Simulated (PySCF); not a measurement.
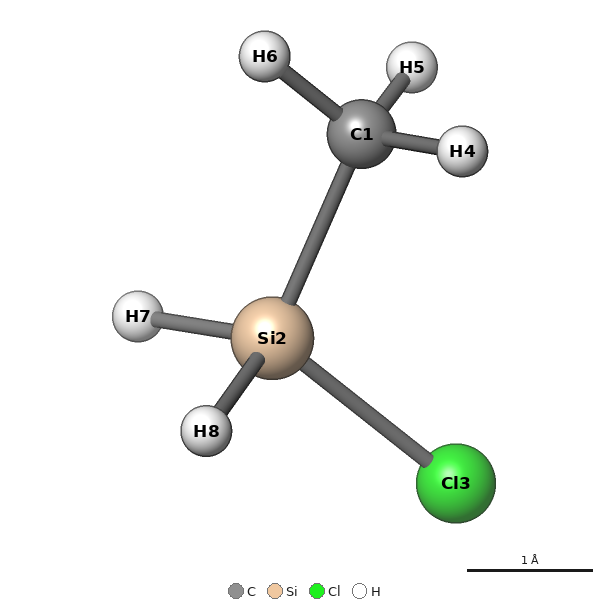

Orthographic view with a scale bar. The computed structure is the end point of a PBE0-D3(BJ)/def2-SVP optimisation. No frequency run is at hand to confirm it as a minimum.

Write Cartesian coordinates in Å in the frame of the picture: x to the right, y up, z towards the viewer, origin at the mean of the atomic positions.

```xyz
8
CH5ClSi
C    0.32   0.91   0.30
Si  -0.40  -0.73  -0.21
Cl   1.08  -1.90  -1.08
H    1.13   0.77   1.03
H    0.73   1.45  -0.57
H   -0.46   1.54   0.77
H   -1.48  -0.56  -1.22
H   -0.93  -1.48   0.97
```

The PBE0-D3(BJ)/def2-SVP geometry optimisation behind this (8 atoms in its input) took 6.3 s of wall time on one thread (processor not recorded).
